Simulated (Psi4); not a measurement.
# CH3F3Si (methyltrifluorosilane): B2PLYP/6-31G(d) (density fitting for correlation, spherical functions)

Aim: the energy change on altering one bond length of CH3F3Si (methyltrifluorosilane) at B2PLYP/6-31G* (density fitting for correlation, spherical functions), from 2 runs. 

The calculation is run with Psi4 1.11.

1 further run of the same task is left out (set aside as unsound or not needed).

## 1. Starting point

CH3F3Si: 8 atoms, total charge 0, spin state singlet. SMILES: `C[Si](F)(F)F`. The shape is that of a PBE0-D4/def2-TZVP optimisation.

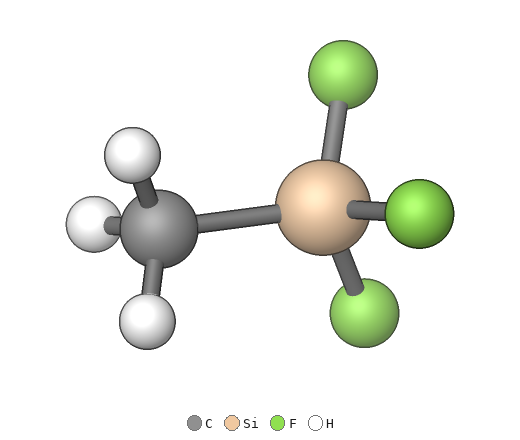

The structure, seen from a chosen angle (carbon grey, silicon light orange, fluorine green, hydrogen white).

## 2. A single-point energy at B2PLYP/6-31G(d) (density fitting for correlation, spherical functions)

File ch3f3si.xyz:

```xyz
8
CH3F3Si
C     -0.805300    -0.182700     0.524000
Si     0.702800     0.141500    -0.456400
F      1.973400    -0.547200     0.179200
F      0.569400    -0.403000    -1.932400
F      1.014000     1.686000    -0.557800
H     -1.002200    -1.255200     0.579500
H     -0.690300     0.199900     1.540100
H     -1.669800     0.303700     0.067900
```

File run.py:

```python
import psi4

psi4.set_memory('1600 MB')
psi4.set_num_threads(1)
psi4.set_output_file('ch3f3si.out', False)

with open('ch3f3si.xyz') as f:
    atoms = ''.join(f.readlines()[2:])
geom = psi4.geometry('0 1\n' + atoms + 'symmetry c1')

psi4.set_options({
    'basis': '6-31G*',
    'puream': True,
    'e_convergence': 1e-09,
    'd_convergence': 1e-08,
    'scf_type': 'pk',
    'dft_radial_points': 99,
    'dft_spherical_points': 590,
    'num_frozen_docc': 9,
})

result = psi4.energy("b2plyp")
print('E =', round(result, 9))
```

Run with:

```console
$ python run.py
```

ch3f3si.out:

```text
[...]
  Running in c1 symmetry.
[...]
  Nuclear repulsion =  263.834403530790382
[...]
  Multiplicity = 1
[...]
  Nalpha       = 25
  Nbeta        = 25
[...]
    Number of basis functions: 80
[...]
   @RKS iter   1:  -628.31675094157424   -6.79661e-01   8.06604e-03 ADIIS/DIIS
[...]
   @RKS iter   9:  -628.48016317030488   -1.72804e-11   7.83663e-09 DIIS
[...]
    Orbital Energies [Eh]
    ---------------------
    Doubly Occupied:
       1A    -67.342318     2A    -25.370678     3A    -25.370660
       4A    -25.370641     5A    -10.625736     6A     -5.730173
       7A     -3.985940     8A     -3.985939     9A     -3.982548
      10A     -1.387222    11A     -1.358455    12A     -1.358429
      13A     -0.837543    14A     -0.670581    15A     -0.601413
      16A     -0.601402    17A     -0.574267    18A     -0.547233
      19A     -0.547227    20A     -0.526711    21A     -0.526699
      22A     -0.504867    23A     -0.489993    24A     -0.489965
      25A     -0.429231
[...]
  @RKS Final Energy:  -628.48016317030488
   => Energetics <=
    Nuclear Repulsion Energy =            263.8344035307903823
    One-Electron Energy =               -1397.9311847807964568
    Two-Electron Energy =                 533.8763484732786537
    DFT Exchange-Correlation Energy =     -28.2597303935773247
    Empirical Dispersion Energy =           0.0000000000000000
    VV10 Nonlocal Energy =                  0.0000000000000000
    Total Energy =                       -628.4801631703048770
[...]
 Multipole Moments:
 ------------------------------------------------------------------------------------
     Multipole            Electronic (a.u.)      Nuclear  (a.u.)        Total (a.u.)
 ------------------------------------------------------------------------------------
 L = 1.  Multiply by 2.5417464519 to convert [e a0] to [Debye]
 Dipole X            :          5.7198410           -6.4951306           -0.7752896
 Dipole Y            :          1.2297098           -1.3962588           -0.1665490
 Dipole Z            :         -3.7186134            4.2228542            0.5042408
 Magnitude           :                                                    0.9397187
[...]
```

Standard output:

```text
E = -628.715689181
```

Run time: 15 s. Hardware: 1 thread of Intel Xeon Platinum 8259CL at 2.50GHz (Skylake/Cascade Lake), shared host; peak memory 1.1 GiB.

## 3. The distorted shape

File ch3f3si.inp:

```
memory 1600 MB

molecule m {
  C     -1.821778     0.368259     0.015521
  Si    -0.313678     0.692459    -0.964879
  F      1.973400    -0.547200     0.179200
  F     -0.447078     0.147959    -2.440879
  F     -0.002478     2.236959    -1.066279
  H     -2.018678    -0.704241     0.071021
  H     -1.706778     0.750859     1.031621
  H     -2.686278     0.854659    -0.440579
  symmetry c1
}

set globals {
  basis 6-31G*
  puream true
  e_convergence 1e-09
  d_convergence 1e-08
  scf_type pk
  dft_radial_points 99
  dft_spherical_points 590
  num_frozen_docc 9
}

energy_value, wavefunction = energy("b2plyp", return_wfn=True)
print_variables()
```

Run with:

```console
$ psi4 -n 1 ch3f3si.inp ch3f3si.out
```

ch3f3si.out:

```text
[...]
  Running in c1 symmetry.
[...]
  Nuclear repulsion =  231.088403406330514
[...]
  Multiplicity = 1
[...]
  Nalpha       = 25
  Nbeta        = 25
[...]
    Number of basis functions: 80
[...]
   @RKS iter   1:  -627.98553355232536   -8.27888e-01   9.77534e-03 DIIS/ADIIS
[...]
   @RKS iter  14:  -628.26117405961907   -9.09495e-13   3.31589e-09 DIIS
[...]
    Orbital Energies [Eh]
    ---------------------
    Doubly Occupied:
       1A    -67.420332     2A    -25.424438     3A    -25.424405
       4A    -25.218348     5A    -10.677103     6A     -5.804461
       7A     -4.060027     8A     -4.059216     9A     -4.056135
      10A     -1.427303    11A     -1.407524    12A     -1.137301
      13A     -0.882808    14A     -0.703240    15A     -0.640089
      16A     -0.610432    17A     -0.606283    18A     -0.577683
      19A     -0.565334    20A     -0.540697    21A     -0.532232
      22A     -0.494616    23A     -0.347022    24A     -0.346976
      25A     -0.328690
[...]
  @RKS Final Energy:  -628.26117405961907
   => Energetics <=
    Nuclear Repulsion Energy =            231.0884034063305137
    One-Electron Energy =               -1331.9076928880263040
    Two-Electron Energy =                 500.7297529159463920
    DFT Exchange-Correlation Energy =     -28.1716374938697918
    Empirical Dispersion Energy =           0.0000000000000000
    VV10 Nonlocal Energy =                  0.0000000000000000
    Total Energy =                       -628.2611740596190657
[...]
 Multipole Moments:
 ------------------------------------------------------------------------------------
     Multipole            Electronic (a.u.)      Nuclear  (a.u.)        Total (a.u.)
 ------------------------------------------------------------------------------------
 L = 1.  Multiply by 2.5417464519 to convert [e a0] to [Debye]
 Dipole X            :          4.9351491           -7.4548303           -2.5196812
 Dipole Y            :          1.5263987           -0.8760752            0.6503235
 Dipole Z            :         -3.9156370            3.7427778           -0.1728592
 Magnitude           :                                                    2.6079866
[...]
```

It took 20 s on 1 thread of Intel Xeon Platinum 8259CL at 2.50GHz (Skylake/Cascade Lake), shared host; peak memory 1.1 GiB.

## 4. Outcome

At B2PLYP/6-31G* (density fitting for correlation, spherical functions), 9 core orbitals frozen:

| quantity | value |
| --- | --- |
| first shape: total energy | -628.71569 Eh |
| first shape: HOMO energy (SCF part's orbitals) | -11.68 eV |
| first shape: LUMO energy (SCF part's orbitals) | 2.86 eV |
| first shape: HOMO–LUMO gap (SCF part's orbitals) | 14.54 eV |
| distorted shape: total energy | -628.51397 Eh |
| distorted shape: HOMO energy (SCF part's orbitals) | -8.94 eV |
| distorted shape: LUMO energy (SCF part's orbitals) | -2.39 eV |
| distorted shape: HOMO–LUMO gap (SCF part's orbitals) | 6.55 eV |
| energy change with the Si2–F3 bond stretched from 1.579 to 2.842 Å | 5.489 eV |

**Reading.** With the Si2–F3 bond stretched from 1.579 to 2.842 Å the energy rises by 5.49 eV (127 kcal/mol). The first shape isn't relaxed at this level, so the change isn't measured from a minimum. A restricted reference can't describe the breaking bond well at this length.
